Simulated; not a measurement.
# Band structures of SiSe₂ and SnSe₂

SiSe₂ and SnSe₂ in single layers of one structure, both from a PBE calculation by the program. They differ in one element alone, Si and Sn, which stand in one column of the periodic table. Each panel has its zero at its own valence-band top.

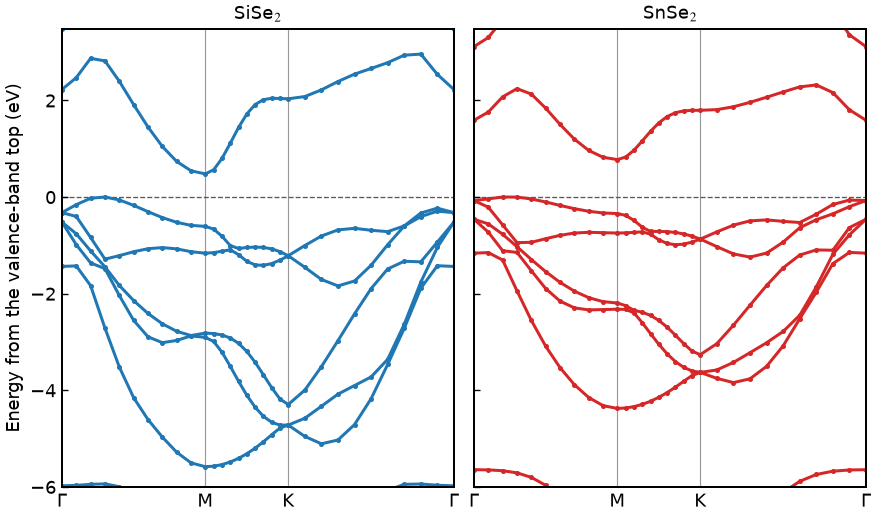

```
compound  a (Å)  gap on the path (eV)      kind                                     valence top  conduction bottom
   SiSe₂   3.51                  0.48  indirect  between Γ and M (about 30 % of the way from Γ)                  M
   SnSe₂   3.83                  0.77  indirect  between Γ and M (about 20 % of the way from Γ)                  M
```

From SiSe₂ to SnSe₂ the gap rises, from 0.48 to 0.77 eV. Both gaps are indirect on this path. Spin–orbit coupling is left out, which matters most for the heaviest of them.

Measured cost of the runs behind these results (SCF and bands, PBE, 3 atoms, k-mesh 6×6×1, cutoff 420 eV), on shared hosts:

| formula | hardware | wall time |
| --- | --- | --- |
| SiSe2 | 4 threads of Arm Neoverse V1 | 2.6 s |
| SnSe2 | 4 threads of Arm Neoverse N1 | 6.6 s |
